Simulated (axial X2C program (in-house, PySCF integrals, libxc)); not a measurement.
Relativistic diatomic calculation, with input and output: RaSe

RaSe, single determinant with M_S = 1 and |Λ| = 1 (not the lowest found). Computed at this level: PBE0, spin-free X2C-1e, Ra dyall-cv3z, Se dyall-cv3z (cores contracted) (axial X2C program (in-house, PySCF integrals, libxc)).

## The program's output
```
spin-free X2C-1e  PBE0
basis functions 281  fitting functions 1527  grid points 5805
iter        total energy     max residual
   1     -27410.373206885     3.52e+00
   2     -27411.251690873     6.95e-03
   3     -27411.251224248     9.87e-03
   4     -27411.254316898     5.18e-04
   5     -27411.254339220     3.44e-04
   6     -27411.254341170     8.86e-05
   7     -27411.254341489     1.24e-05
   8     -27411.254341505     8.95e-06
   9     -27411.254341510     2.52e-06
  10     -27411.254341512     1.32e-06
converged
one-electron -38528.71885387  Coulomb 11076.73927797  exact exchange -131.97154147  xc functional -404.09674512  nuclear repulsion 576.79352097
```

## The points of the curve

```tsv
R (Å)	E (hartree)	dipole (D; origin at the first atom, positive when the second is positive)	highest filled (eV)	lowest empty (eV)
2.388	−27411.175177	−3.42	−3.38	−4.67
2.498	−27411.211393	−3.79	−3.43	−4.42
2.580	−27411.230588	−4.07	−3.47	−4.23
2.663	−27411.244547	−4.35	−3.52	−4.06
2.745	−27411.254342	−4.64	−3.57	−3.90
2.841	−27411.261681	−5.00	−3.63	−3.73
2.937	−27411.265658	−5.37	−3.70	−3.56
3.061	−27411.267162	−5.88	−3.79	−3.37
3.212	−27411.265259	−6.54	−3.90	−3.14
```

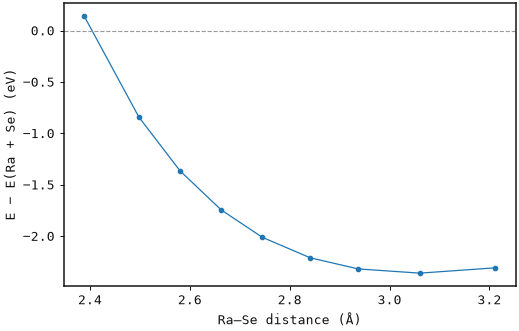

Energy at 9 bond lengths, for one set of occupations held fixed; the line joins the points. A polynomial of degree 4 through 6 points gives rₑ = 3.056 Å, ωₑ = 152.8 cm⁻¹, ωₑxₑ = 0.31 cm⁻¹ and Bₑ = 0.03056 cm⁻¹. The minimum lies 2.36 eV below Ra + Se, each computed as one determinant at the same level.

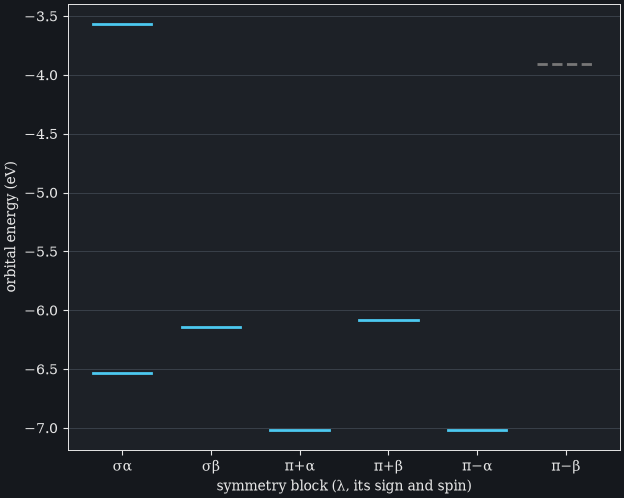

Orbital energies near the frontier at 2.75 Å, filled (solid) and empty (dashed); a label such as π−α means λ = −1 and α spin. The highest filled orbital (σα; 78 % Ra s, 13 % Ra d) lies at −3.57 eV, the lowest empty one (π−β; 79 % Se p, 14 % Ra d) at −3.90 eV.

## Input
```
{"zs": [88, 34], "q": 0, "bas": ["dyall-cv3z", "dyall-cv3z"], "levels": ["PBE0", "HF", "PBE50", "M06", "TPSSh"], "cc": true, "r0": 2.8, "thr": -2.0, "nmax": 140}
```

The line is the task of a batch: nuclear charges, charge, bases, the levels to run, a first guess of the distance and further settings. This report covers PBE0 without spin-orbit coupling. The log is that of the reference distance 2.745 Å.

The run was one of a batch that the task file lists, launched with:
```bash
python <driver script> task.json out
```

## Results in brief

- outcome: converged
- bond length rₑ: 3.056 Å
- ωₑ: 152.8 cm⁻¹
- energy at the minimum: −27411.26716 hartree
- depth below the fragments: 2.36 eV
- largest ⟨S²⟩ along the curve: 2.00
- hardware: 2 threads of Arm Neoverse V1, 24 GiB of memory available, shared host
- wall time: 7.8 s (CPU time 16 s)

## Notes

To bear in mind: at some distances an empty level lies below a filled one, since the occupations are held fixed.
